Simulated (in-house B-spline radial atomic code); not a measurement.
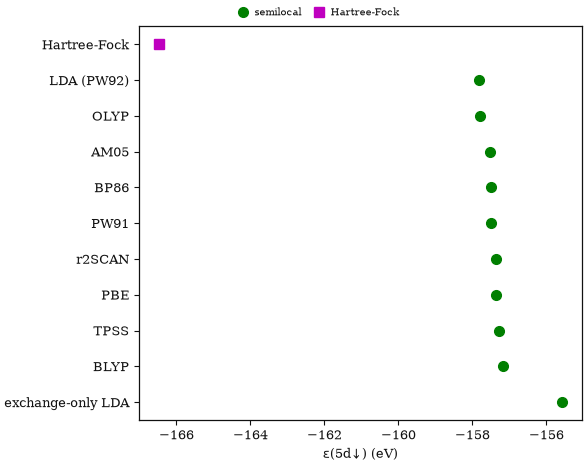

The polonium ion Po⁹⁺; electrons: [Xe] 4f14 5d7 (high spin). All runs are scalar-relativistic, spin-polarised and spherical, computed with an in-house B-spline radial code (spin-free X2C). Hartree-Fock is the average over the configuration. The plot shows the eigenvalue (eV) of the 5d down orbital by 11 methods.

Q: How much do the methods differ, and in which order?

A: The deepest is Hartree-Fock (−166.5) and the shallowest exchange-only LDA (−155.6), a spread of 10.9 eV. In order (eV): Hartree-Fock (−166.5), LDA (PW92) (−157.8), OLYP (−157.8), AM05 (−157.5), BP86 (−157.5), PW91 (−157.5), r2SCAN (−157.4), PBE (−157.4), TPSS (−157.3), BLYP (−157.2), exchange-only LDA (−155.6). On the whole, exact exchange removes self-interaction and deepens occupied levels.

Time and hardware: 11 timed runs behind this took 0.31 to 0.59 s of wall time each (median 0.36 s), on one thread (processor not recorded).
